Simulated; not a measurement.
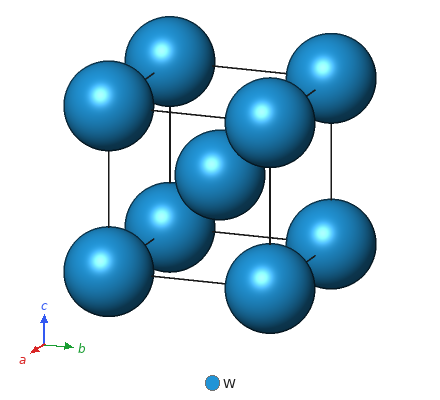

W (Im-3m, No. 229): the geometry given to an electronic-structure calculation, possibly off equilibrium.

```
W
1.0
     3.16826    0.00000    0.00000
     0.00000    3.16826    0.00000
     0.00000    0.00000    3.16826
W
2
Direct
  0.00000 0.00000 0.00000
  0.50000 0.50000 0.50000
```

**What will an iDPC-like image along [110] show? Simulated as the projected potential of neutral atoms (B = 0.3 Å²) blurred by a 0.78 Å probe, the thin-sample limit of integrated differential phase contrast. The display is stretched by a gamma of 0.65; percentages refer to the linear signal. Shot noise and the speckle of an amorphous layer were added.**

The columns repeat on a rectangular net of 1.58 × 2.24 Å (plane group p2mm). All columns are alike (W). The shortest distance between visible columns is 1.58 Å in projection. Along the beam the structure repeats every 4.48 Å (by the cell; the image doesn't show it).

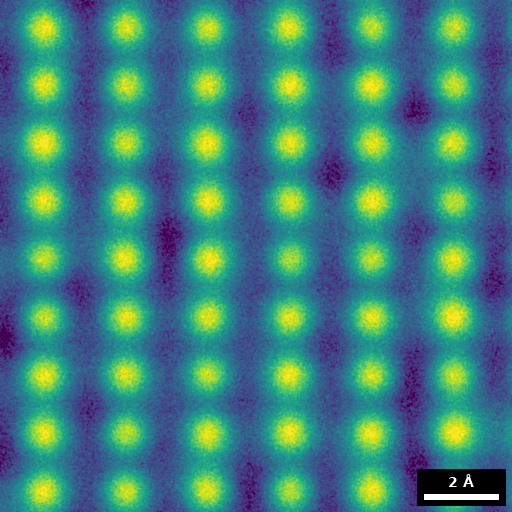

The simulated image.

Run time: a run of the r2SCAN single point behind this needed 13 s of wall time on 2 threads (processor not recorded). The program was a development build.
